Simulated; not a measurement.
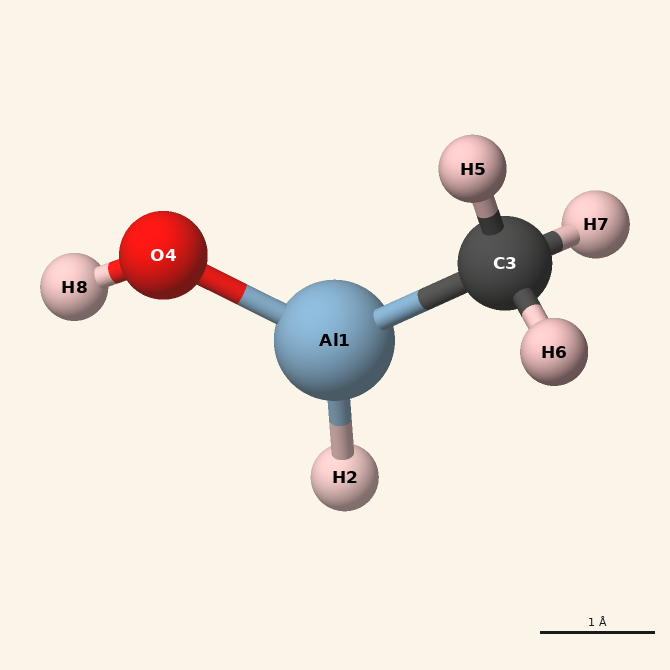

The view is orthographic, and the bar gives the scale. The geometry was computed by an optimisation with PBE0-D4/def2-TZVP.

Write Cartesian coordinates in Å in the frame of the picture: x to the right, y up, z towards the viewer, origin at the mean of the atomic positions.

```xyz
8
CH5AlO
Al  -0.41  -0.39  -0.46
H   -0.32  -1.60  -1.48
C    1.10   0.29   0.56
O   -1.92   0.36  -0.23
H    0.81   1.12   1.21
H    1.53  -0.49   1.19
H    1.90   0.63  -0.10
H   -2.70   0.08  -0.69
```

Cost: the PBE0-D4/def2-TZVP relaxation behind this (8 atoms in its input) took 21 s of wall time on 4 threads of Arm Neoverse V1. The host was shared with other jobs. The program was a development build.
